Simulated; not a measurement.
# States layer by layer in Ca/Nb(100)

The density of states of Ca/Nb(100), projected onto the atoms of each layer (PBE, 5 × 5 k-points in the plane). Symbols along the top name the layers, the dashed line is the Fermi level. The brightest or darkest 1 % of values share one colour.

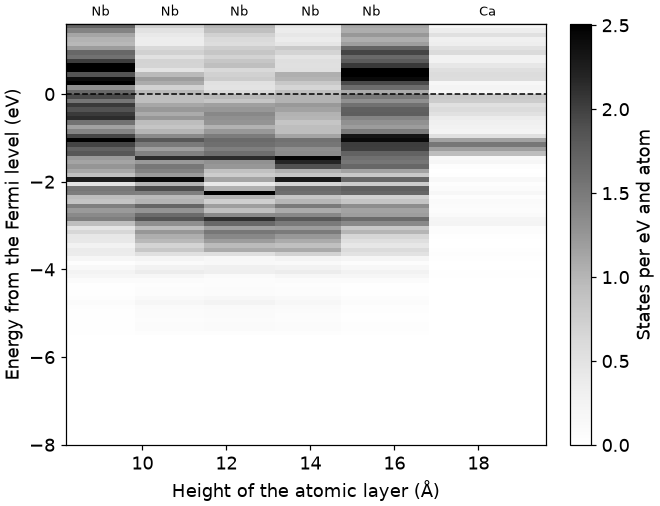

The filled Ca states in this window gather around −1.0 eV: 72 % of them lie within 0.75 eV of it. Within 1 eV of the Fermi level the Nb layer at 9.0 Å has the most states, 1.97 per eV and atom, and the Ca layer at 18.2 Å (one atom a cell, where full layers have four) the fewest, 0.44. There is one Ca atom to 43.6 Å² of surface. Ca sits on the upper face alone, on top of metal atoms; whether it would rather sit elsewhere isn't told here. The lower face is bare. Only some of the empty bands were computed, so the map stops below the last of them and may lack states near its top.

Measured cost: 6.1 min on 4 threads of Arm Neoverse V1, shared host (relaxation of atoms and DOS, PBE, CaNb20, 21 atoms, k-mesh 5×5×1, cutoff 420 eV).
